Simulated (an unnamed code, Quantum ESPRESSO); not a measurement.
# O on fcc sites of Ag(111): the work function of the upper face at a withheld member of a series

How the rows were computed: Quantum ESPRESSO 7.5, PBE, GBRV ultrasoft. Slabs of 3 layers, covered on the upper face; adsorbates and the top layer relax in a periodic cell, the rest is held (the clean slab relaxes both outer layers); a run under open boundaries (ESM, bc1) gives both vacuum levels. Cells of one to 9 surface sites carry the coverages, on meshes of like density; cold smearing of 0.02 Ry. The slabs take the lattice constants of the bulk relaxed by the same program. The series steps the coverage.

| coverage | work function of the upper face (eV) |
| --- | --- |
| 0 ML | 4.556 |
| 0.1111 ML | 4.981 |
| 0.1667 ML | 5.307 |
| 0.25 ML | 5.617 |
| 0.3333 ML | 6.232 |
| 0.5 ML | 6.722 |
| 0.6667 ML | 7.283 |
| 0.75 ML | 7.615 |

**Question.** What is the work function of the upper face at 1 ML?

**Fit.** The rows at 0.6667 ML and 0.75 ML give a slope of (7.615 − (7.283))/(0.75 − (0.6667)) = 3.986, so a straight line gives 8.611 eV. A parabola through these and the row at 0.5 ML gives 8.818 eV.

**The withheld run.** 8.279 eV. The line misses by +0.332 and the parabola by +0.539 eV. Neither catches the point well; the series is not smooth on this step.

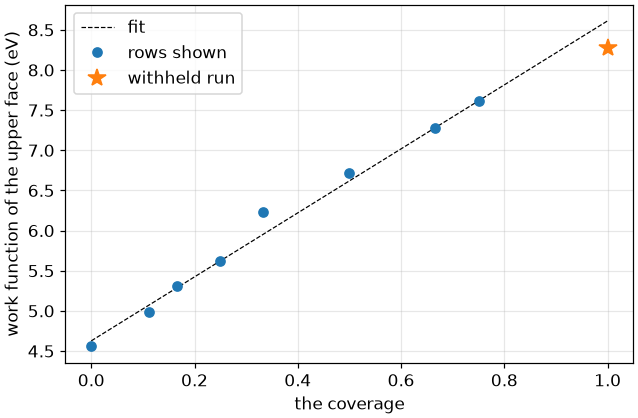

The rows shown, the fit and the withheld run.

Caveats: Thin slabs, one site and one ordered pattern a coverage; no reconstruction or subsurface sites; meshes differ a little between cells.

Wall times in the study that this comes from, which may hold more runs than are used here (Quantum ESPRESSO's pw.x, PBE, 3 to 28 atoms, k-mesh 3×3×1 to 9×9×1, cutoff 40 Ry), all on 16 MPI ranks of Arm Neoverse V2, shared host:

| run | runs | wall time |
| --- | --- | --- |
| relaxation of atoms | 9 | 4.3 s to 26 min each |
| SCF | 9 | 11 s to 9.3 min each |
